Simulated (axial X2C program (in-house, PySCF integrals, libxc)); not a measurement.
## Run report: TaF, relativistic diatomic calculation

System: TaF, single determinant with M_S = 1 and |Λ| = 0.
Method: BLYP, spin-free X2C-1e, Ta dyall-cv3z, F dyall-av3z (cores contracted) (axial X2C program (in-house, PySCF integrals, libxc)).

The input:
```
{"zs": [73, 9], "q": 0, "bas": ["dyall-cv3z", "dyall-av3z"], "levels": ["PBE0", "HF", "BLYP"], "cc": true, "r0": 2.1, "thr": -1.0, "nmax": 90, "npts": 10, "nst": 2, "ntry": 6}
```

The line is the task of a batch: nuclear charges, charge, bases, the levels to run, a first guess of the distance and further settings. This report covers BLYP without spin-orbit coupling. The log is that of the reference distance 1.809 Å.

The run was one of a batch that the task file lists, launched with:
```bash
python <driver script> task.json out
```

Output:
```
spin-free X2C-1e  BLYP
basis functions 239  fitting functions 1179  grid points 5075
iter        total energy     max residual
   1     -15706.452012533     2.21e-01
   2     -15706.459398031     2.18e-02
   3     -15706.449717154     4.35e-02
   4     -15706.462705735     4.16e-03
   5     -15706.462375212     6.46e-03
   6     -15706.462969746     3.85e-04
   7     -15706.462974080     1.34e-04
   8     -15706.462975346     4.76e-05
   9     -15706.462975429     2.58e-05
  10     -15706.462975449     1.70e-06
  11     -15706.462975449     7.16e-07
converged
one-electron -21935.11481684  Coulomb 6368.64399223  exact exchange 0.00000000  xc functional -332.18088913  nuclear repulsion 192.18873829
```

The points of the curve:

| R (Å) | E (hartree) | dipole (D; origin at the first atom, positive when the second is positive) | highest filled (eV) | lowest empty (eV) |
| --- | --- | --- | --- | --- |
| 1.700 | −15706.452377 | −0.71 | −3.99 | −3.21 |
| 1.755 | −15706.460130 | −0.92 | −4.09 | −3.42 |
| 1.809 | −15706.462975 | −1.12 | −4.20 | −3.62 |
| 1.872 | −15706.461718 | −1.36 | −4.33 | −3.83 |
| 1.936 | −15706.456966 | −1.60 | −4.46 | −4.02 |

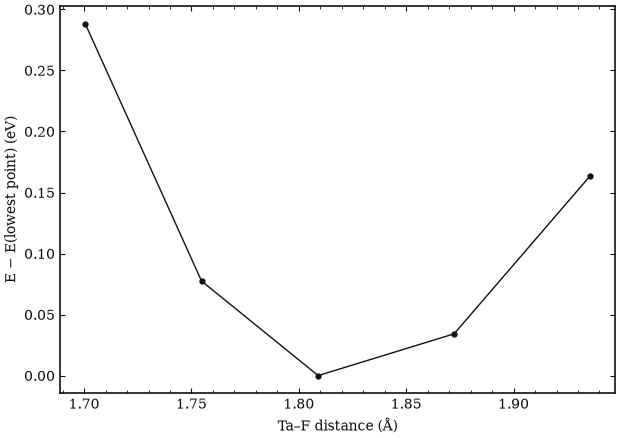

Energy at 5 bond lengths, for one set of occupations held fixed; the line joins the points. A polynomial of degree 3 through 5 points gives rₑ = 1.822 Å, ωₑ = 705.2 cm⁻¹ and Bₑ = 0.2955 cm⁻¹. The minimum lies 6.48 eV below Ta + F, each computed as one determinant at the same level.

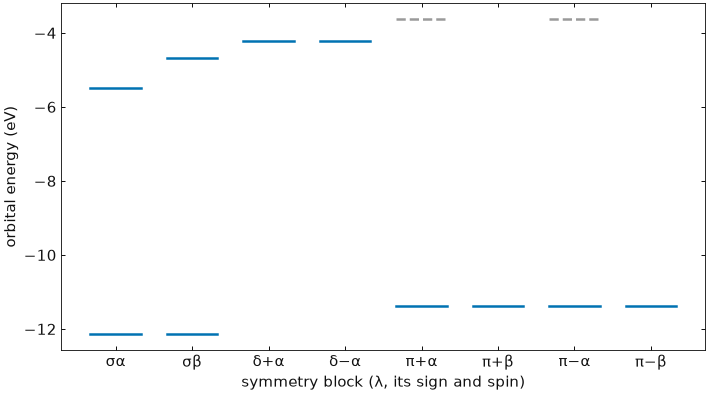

Orbital energies near the frontier at 1.81 Å, filled (solid) and empty (dashed); a label such as π−α means λ = −1 and α spin. The highest filled orbital (δ−α; 99 % Ta d) lies at −4.20 eV, the lowest empty one (π−α; 80 % Ta d, 7 % Ta p) at −3.62 eV.

Key numbers:

- outcome: converged
- bond length rₑ: 1.822 Å
- ωₑ: 705.2 cm⁻¹
- energy at the minimum: −15706.46307 hartree
- depth below the fragments: 6.48 eV
- largest ⟨S²⟩ along the curve: 2.11
- hardware: 1 CPU thread, shared host
- wall time: 2.5 s

Remarks:

Caveats: 5 of the 10 points asked for were kept.
